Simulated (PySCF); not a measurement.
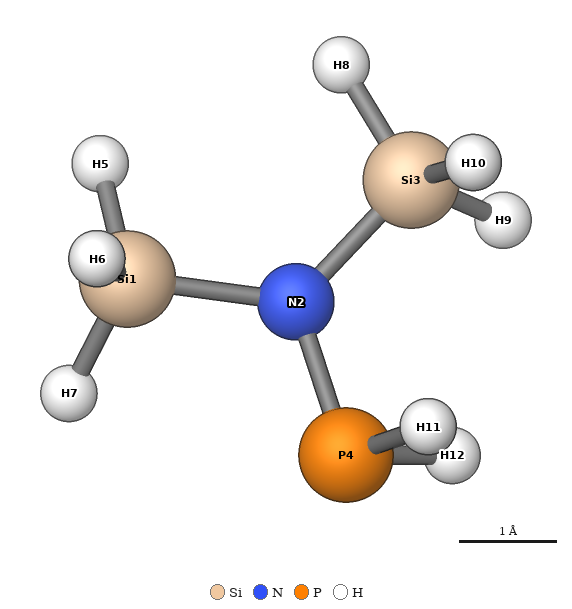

The structure as given in the input (ball-and-stick view, seen at a tilt; atoms are numbered from 1 in the order of the input). Bond lengths as drawn: H–P 1.38 to 1.43 Å, H–Si 1.43 to 1.47 Å, N–P 1.72 Å and N–Si 1.75 to 1.78 Å.

**Si2PNH8: geometry relaxation**

System: Si2PNH8, SMILES [SiH3]N([SiH3])P.
Method: PBE0-D3(BJ)/def2-SVP geometry optimisation, gas phase (PySCF 2.14.0).

The input
```
{"job": {"xc": "PBE0", "basis": "def2-SVP", "d3": "d3bj", "grid": 2, "kind": "geom", "shake": 0.01}, "charge": 0, "multiplicity": 1}
Si     0.493377    -1.260857     1.246280
N     -0.073448    -0.241958    -0.097745
Si    -0.628379     1.415915     0.027959
P      0.342750    -0.857536    -1.651165
H     -0.334061    -0.844857     2.384152
H      1.893415    -0.995962     1.498375
H      0.249770    -2.619177     0.831526
H     -0.940387     1.623672     1.431515
H     -1.761229     1.558443    -0.840889
H      0.468053     2.311707    -0.385325
H      1.117223     0.194697    -2.101554
H     -0.788593    -0.311671    -2.326129
```

The first line tells a small driver script what to run in PySCF; the rest is the geometry in Å.

Command:
```bash
OMP_NUM_THREADS=1 python <driver script> task.json out
```

Log
```
step   0  E = -979.14131025  max force = 0.027452
step   1  E = -979.15025167  max force = 0.004374
step   2  E = -979.15058335  max force = 0.000988
step   3  E = -979.15064282  max force = 0.000832
step   4  E = -979.15066234  max force = 0.000421
step   5  E = -979.15070464  max force = 0.001162
step   6  E = -979.15072533  max force = 0.001252
step   7  E = -979.15076020  max force = 0.000785
step   8  E = -979.15079236  max force = 0.000547
step   9  E = -979.15083632  max force = 0.001006
step  10  E = -979.15088076  max force = 0.001464
step  11  E = -979.15091285  max force = 0.000984
step  12  E = -979.15092199  max force = 0.000317
optimisation converged
```

Trajectory as extended XYZ (Å, eV, eV/Å), 13 frames, from step=0 to step=12
```
12
Properties=species:S:1:pos:R:3:forces:R:3 step=0 energy=-26643.79216
Si    0.4934   -1.2609    1.2463   -0.9979   1.4116  -0.8301
N    -0.0735   -0.2420   -0.0978    0.2859  -0.4610   0.6877
Si   -0.6284    1.4159    0.0280    1.0675  -0.9496   0.2564
P     0.3427   -0.8575   -1.6512   -0.7888  -0.5852   0.0430
H    -0.3341   -0.8449    2.3841   -0.1329  -0.0514   0.5775
H     1.8934   -0.9960    1.4984    0.9603  -0.0499   0.3378
H     0.2498   -2.6192    0.8315   -0.0354  -1.0364  -0.0780
H    -0.9404    1.6237    1.4315   -0.3036   0.3202   0.7295
H    -1.7612    1.5584   -0.8409   -0.9720   0.3022  -0.6816
H     0.4681    2.3117   -0.3853    0.1797   0.4270  -0.1569
H     1.1172    0.1947   -2.1016    0.8961   0.8558  -0.5283
H    -0.7886   -0.3117   -2.3261   -0.1590  -0.1834  -0.3569
12
Properties=species:S:1:pos:R:3:forces:R:3 step=1 energy=-26644.03547
Si    0.4509   -1.2501    1.2290    0.2201  -0.1730   0.0880
N     0.0078   -0.2427   -0.1353   -0.1129   0.0952  -0.0685
Si   -0.5768    1.4010    0.0400    0.0379   0.2249  -0.0631
P     0.3662   -0.8282   -1.7405    0.0220   0.1650  -0.0382
H    -0.3577   -0.8667    2.4262   -0.0305   0.0379  -0.0960
H     1.8979   -1.1108    1.5911   -0.0097   0.0392   0.0099
H     0.2277   -2.6817    0.8821   -0.0820  -0.0304  -0.0262
H    -0.9455    1.6783    1.4610    0.0522  -0.0751   0.0099
H    -1.7725    1.6117   -0.8254   -0.0735  -0.0482  -0.0538
H     0.4624    2.3886   -0.4016   -0.0116  -0.0513   0.0372
H     1.1953    0.2478   -2.2356   -0.0952  -0.1246   0.0935
H    -0.7852   -0.3187   -2.4410    0.0832  -0.0596   0.1073
12
Properties=species:S:1:pos:R:3:forces:R:3 step=2 energy=-26644.04449
Si    0.4625   -1.2610    1.2252    0.0446  -0.0225   0.0402
N     0.0120   -0.2307   -0.1232   -0.0240   0.0149  -0.0197
Si   -0.5784    1.4148    0.0276   -0.0091   0.0253   0.0395
P     0.3725   -0.8219   -1.7211    0.0346   0.0508  -0.0164
H    -0.3583   -0.8693    2.4078   -0.0129   0.0075   0.0052
H     1.9079   -1.1276    1.5952   -0.0120   0.0059  -0.0083
H     0.2119   -2.6860    0.8598   -0.0270   0.0142  -0.0057
H    -0.9360    1.6833    1.4522    0.0159  -0.0077   0.0095
H    -1.7825    1.5966   -0.8400    0.0013  -0.0218  -0.0040
H     0.4582    2.3983   -0.4191   -0.0012  -0.0118   0.0029
H     1.1868    0.2580   -2.2093   -0.0092  -0.0294  -0.0170
H    -0.7860   -0.3259   -2.4049   -0.0010  -0.0254  -0.0262
12
Properties=species:S:1:pos:R:3:forces:R:3 step=3 energy=-26644.04611
Si    0.4616   -1.2542    1.2243   -0.0096  -0.0232  -0.0113
N     0.0148   -0.2288   -0.1306    0.0152   0.0130  -0.0412
Si   -0.5776    1.4143    0.0366   -0.0273  -0.0106   0.0027
P     0.3820   -0.8207   -1.7278    0.0298  -0.0280   0.0428
H    -0.3649   -0.8480    2.3983    0.0033  -0.0037   0.0133
H     1.9057   -1.1235    1.5971   -0.0042  -0.0040  -0.0058
H     0.1963   -2.6777    0.8630   -0.0025   0.0071   0.0096
H    -0.9231    1.6630    1.4677    0.0041   0.0105  -0.0017
H    -1.7878    1.5930   -0.8242    0.0104   0.0039   0.0086
H     0.4555    2.4017   -0.4062    0.0002   0.0101  -0.0047
H     1.1873    0.2580   -2.2263    0.0024   0.0203  -0.0050
H    -0.7791   -0.3485   -2.4219   -0.0217   0.0045  -0.0071
12
Properties=species:S:1:pos:R:3:forces:R:3 step=4 energy=-26644.04664
Si    0.4610   -1.2557    1.2238   -0.0216  -0.0039  -0.0120
N     0.0169   -0.2265   -0.1301    0.0161   0.0163  -0.0129
Si   -0.5787    1.4160    0.0367   -0.0113  -0.0191   0.0024
P     0.3900   -0.8189   -1.7252    0.0163  -0.0131   0.0198
H    -0.3615   -0.8485    2.4008    0.0058  -0.0008   0.0037
H     1.9060   -1.1315    1.5937    0.0024  -0.0051  -0.0045
H     0.1878   -2.6771    0.8621   -0.0018  -0.0008   0.0071
H    -0.9222    1.6669    1.4679    0.0017   0.0058  -0.0013
H    -1.7895    1.5917   -0.8231    0.0014   0.0045   0.0043
H     0.4516    2.4057   -0.4082   -0.0006   0.0038  -0.0046
H     1.1852    0.2666   -2.2263   -0.0017   0.0130  -0.0015
H    -0.7760   -0.3599   -2.4218   -0.0067  -0.0007  -0.0006
12
Properties=species:S:1:pos:R:3:forces:R:3 step=5 energy=-26644.04780
Si    0.4577   -1.2603    1.2208   -0.0370   0.0314  -0.0062
N     0.0273   -0.2175   -0.1288    0.0173   0.0098   0.0598
Si   -0.5831    1.4199    0.0377    0.0166  -0.0220  -0.0030
P     0.4249   -0.8088   -1.7166   -0.0054   0.0236  -0.0424
H    -0.3458   -0.8399    2.4070    0.0074   0.0079  -0.0117
H     1.9077   -1.1678    1.5773    0.0127  -0.0105  -0.0034
H     0.1472   -2.6742    0.8627    0.0018  -0.0146   0.0012
H    -0.9178    1.6754    1.4700   -0.0066  -0.0052  -0.0008
H    -1.7985    1.5841   -0.8162   -0.0159   0.0050  -0.0020
H     0.4357    2.4184   -0.4160   -0.0013  -0.0089  -0.0051
H     1.1741    0.3063   -2.2256   -0.0061  -0.0095   0.0043
H    -0.7589   -0.4070   -2.4221    0.0165  -0.0070   0.0092
12
Properties=species:S:1:pos:R:3:forces:R:3 step=6 energy=-26644.04836
Si    0.4555   -1.2631    1.2190   -0.0298   0.0334  -0.0002
N     0.0362   -0.2113   -0.1271    0.0201   0.0014   0.0644
Si   -0.5870    1.4209    0.0381    0.0153  -0.0126  -0.0042
P     0.4503   -0.7987   -1.7119   -0.0124   0.0247  -0.0544
H    -0.3309   -0.8269    2.4109    0.0058   0.0105  -0.0128
H     1.9099   -1.1990    1.5634    0.0106  -0.0110  -0.0046
H     0.1145   -2.6719    0.8672    0.0013  -0.0134  -0.0005
H    -0.9176    1.6783    1.4709   -0.0086  -0.0072   0.0001
H    -1.8069    1.5761   -0.8113   -0.0161   0.0027  -0.0021
H     0.4230    2.4251   -0.4225   -0.0013  -0.0107  -0.0043
H     1.1673    0.3354   -2.2250   -0.0042  -0.0134   0.0081
H    -0.7437   -0.4361   -2.4217    0.0193  -0.0045   0.0104
12
Properties=species:S:1:pos:R:3:forces:R:3 step=7 energy=-26644.04931
Si    0.4519   -1.2676    1.2162   -0.0088   0.0183   0.0093
N     0.0544   -0.2008   -0.1237    0.0246  -0.0102   0.0404
Si   -0.5962    1.4197    0.0386   -0.0038   0.0042  -0.0057
P     0.4976   -0.7776   -1.7054   -0.0176   0.0166  -0.0385
H    -0.2950   -0.7928    2.4181    0.0030   0.0087  -0.0073
H     1.9145   -1.2654    1.5313    0.0029  -0.0069  -0.0068
H     0.0469   -2.6646    0.8825   -0.0026  -0.0061  -0.0005
H    -0.9220    1.6791    1.4719   -0.0063  -0.0063   0.0004
H    -1.8255    1.5557   -0.8017   -0.0082  -0.0017  -0.0008
H     0.3956    2.4353   -0.4361   -0.0004  -0.0077  -0.0011
H     1.1589    0.3879   -2.2204    0.0034  -0.0126   0.0053
H    -0.7106   -0.4802   -2.4211    0.0138   0.0038   0.0054
12
Properties=species:S:1:pos:R:3:forces:R:3 step=8 energy=-26644.05018
Si    0.4500   -1.2708    1.2147    0.0086  -0.0037   0.0121
N     0.0698   -0.1933   -0.1201    0.0281  -0.0096  -0.0037
Si   -0.6062    1.4163    0.0381   -0.0244   0.0107  -0.0031
P     0.5323   -0.7598   -1.7013   -0.0180  -0.0010  -0.0058
H    -0.2560   -0.7593    2.4257    0.0008   0.0042   0.0008
H     1.9180   -1.3253    1.4988   -0.0034  -0.0003  -0.0071
H    -0.0129   -2.6554    0.9013   -0.0065   0.0030   0.0017
H    -0.9314    1.6768    1.4713   -0.0010  -0.0022   0.0009
H    -1.8431    1.5331   -0.7952    0.0018  -0.0046   0.0000
H     0.3691    2.4418   -0.4483    0.0004  -0.0019   0.0021
H     1.1619    0.4232   -2.2138    0.0093  -0.0042   0.0030
H    -0.6811   -0.4988   -2.4211    0.0042   0.0097  -0.0010
12
Properties=species:S:1:pos:R:3:forces:R:3 step=9 energy=-26644.05138
Si    0.4489   -1.2739    1.2138    0.0225  -0.0298   0.0095
N     0.0883   -0.1856   -0.1163    0.0262  -0.0023  -0.0517
Si   -0.6217    1.4092    0.0368   -0.0435   0.0090   0.0004
P     0.5685   -0.7400   -1.6979   -0.0134  -0.0175   0.0371
H    -0.1960   -0.7139    2.4367   -0.0007  -0.0027   0.0105
H     1.9205   -1.4024    1.4511   -0.0077   0.0079  -0.0051
H    -0.0904   -2.6388    0.9327   -0.0093   0.0125   0.0051
H    -0.9483    1.6701    1.4696    0.0064   0.0036   0.0009
H    -1.8668    1.4983   -0.7891    0.0124  -0.0053   0.0001
H     0.3315    2.4484   -0.4631    0.0012   0.0060   0.0053
H     1.1807    0.4552   -2.2007    0.0136   0.0055  -0.0030
H    -0.6446   -0.4979   -2.4235   -0.0076   0.0131  -0.0089
12
Properties=species:S:1:pos:R:3:forces:R:3 step=10 energy=-26644.05259
Si    0.4491   -1.2763    1.2134    0.0245  -0.0404   0.0023
N     0.1050   -0.1790   -0.1130    0.0163   0.0078  -0.0753
Si   -0.6403    1.4003    0.0349   -0.0448   0.0002   0.0037
P     0.5960   -0.7242   -1.6951   -0.0055  -0.0277   0.0589
H    -0.1257   -0.6709    2.4493   -0.0012  -0.0071   0.0154
H     1.9196   -1.4784    1.3973   -0.0076   0.0121  -0.0021
H    -0.1680   -2.6162    0.9706   -0.0087   0.0165   0.0066
H    -0.9691    1.6611    1.4671    0.0103   0.0075   0.0010
H    -1.8912    1.4590   -0.7854    0.0167  -0.0033  -0.0001
H     0.2896    2.4546   -0.4761    0.0011   0.0108   0.0062
H     1.2158    0.4723   -2.1843    0.0124   0.0118  -0.0051
H    -0.6103   -0.4739   -2.4285   -0.0136   0.0117  -0.0114
12
Properties=species:S:1:pos:R:3:forces:R:3 step=11 energy=-26644.05346
Si    0.4497   -1.2774    1.2126    0.0148  -0.0264  -0.0038
N     0.1161   -0.1738   -0.1119   -0.0003   0.0126  -0.0506
Si   -0.6573    1.3928    0.0336   -0.0240  -0.0073   0.0032
P     0.6123   -0.7159   -1.6927    0.0018  -0.0202   0.0437
H    -0.0634   -0.6406    2.4600    0.0000  -0.0065   0.0109
H     1.9159   -1.5357    1.3500   -0.0036   0.0083   0.0005
H    -0.2295   -2.5929    1.0040   -0.0048   0.0103   0.0043
H    -0.9863    1.6528    1.4658    0.0078   0.0059   0.0002
H    -1.9109    1.4266   -0.7835    0.0110   0.0002  -0.0003
H     0.2532    2.4611   -0.4835    0.0003   0.0088   0.0041
H     1.2547    0.4741   -2.1694    0.0068   0.0086  -0.0050
H    -0.5838   -0.4424   -2.4349   -0.0099   0.0057  -0.0073
12
Properties=species:S:1:pos:R:3:forces:R:3 step=12 energy=-26644.05371
Si    0.4501   -1.2776    1.2117    0.0054  -0.0075  -0.0043
N     0.1171   -0.1718   -0.1122   -0.0078   0.0109  -0.0163
Si   -0.6632    1.3917    0.0335   -0.0042  -0.0066   0.0031
P     0.6139   -0.7166   -1.6907    0.0031  -0.0097   0.0144
H    -0.0447   -0.6360    2.4644    0.0006  -0.0020   0.0032
H     1.9149   -1.5482    1.3346   -0.0006   0.0020   0.0008
H    -0.2459   -2.5854    1.0127   -0.0012   0.0024   0.0012
H    -0.9910    1.6511    1.4661    0.0024   0.0021  -0.0002
H    -1.9164    1.4195   -0.7838    0.0034   0.0012  -0.0005
H     0.2419    2.4650   -0.4830    0.0000   0.0034   0.0013
H     1.2706    0.4672   -2.1652    0.0019   0.0028  -0.0012
H    -0.5767   -0.4302   -2.4379   -0.0030   0.0010  -0.0014
```

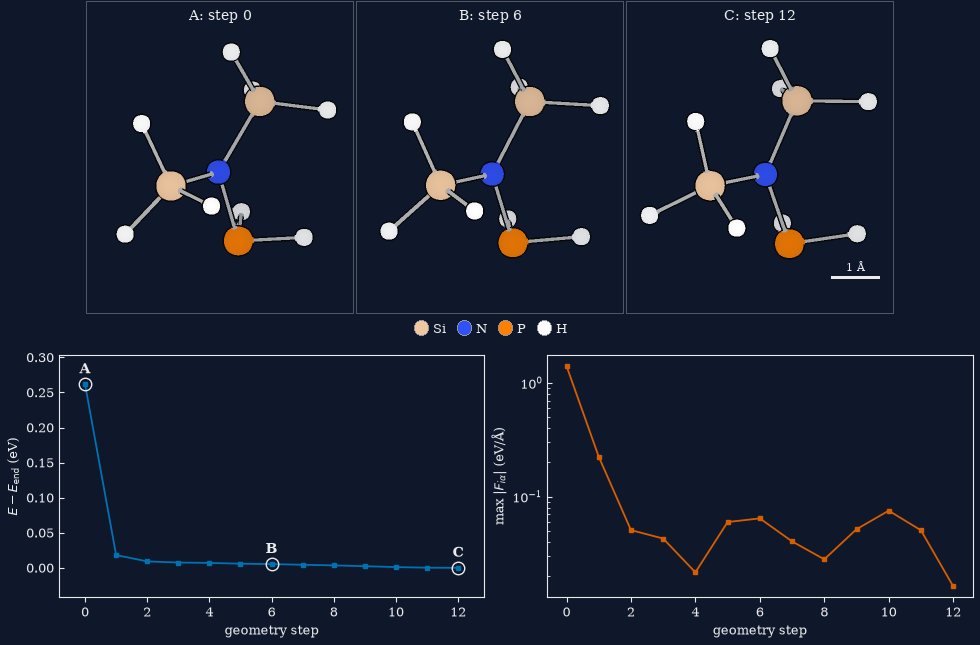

Frames of the relaxation (ball-and-stick view, seen at a tilt) above the curves, on which the letters mark them (steps are counted from 0).

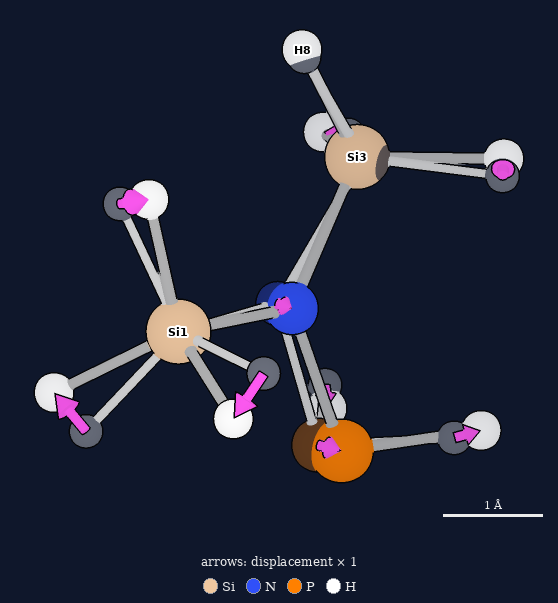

Start (faint) and end (solid) with the displacements as pink arrows, at true length (ball-and-stick view, seen at a tilt). The two geometries are laid on each other by the best rigid fit. The atom that moves furthest after the best rigid fit is H6 (0.56 Å). By element the largest moves are H 0.56 Å, P 0.27 Å, N 0.19 Å, Si 0.06 Å. Distances before and after: Si3–H9 1.435 → 1.496 Å, Si1–H7 1.441 → 1.495 Å, P4–H11 1.382 → 1.434 Å, Si1–H6 1.447 → 1.495 Å. Among the angles that change: N2–Si1–H7 105.6° → 111.2°, H6–Si1–H7 112.7° → 108.0°, N2–P4–H12 95.6° → 100.0°. Over 12 geometry steps the energy falls by 0.262 eV. Largest force component: 1.4 eV/Å at the start, 0.016 eV/Å at the end. (Atoms are counted from 1 in the order of the input.)

Summary

```csv
quantity,value
outcome,converged
total energy,−979.150922 hartree
dipole moment,0.70 D
point group,Cs
hardware,"1 CPU thread, shared host"
wall time,62 s
peak memory,0.59 GiB
```

Hardware: one thread of Arm Neoverse V2. The machine was shared with other jobs.
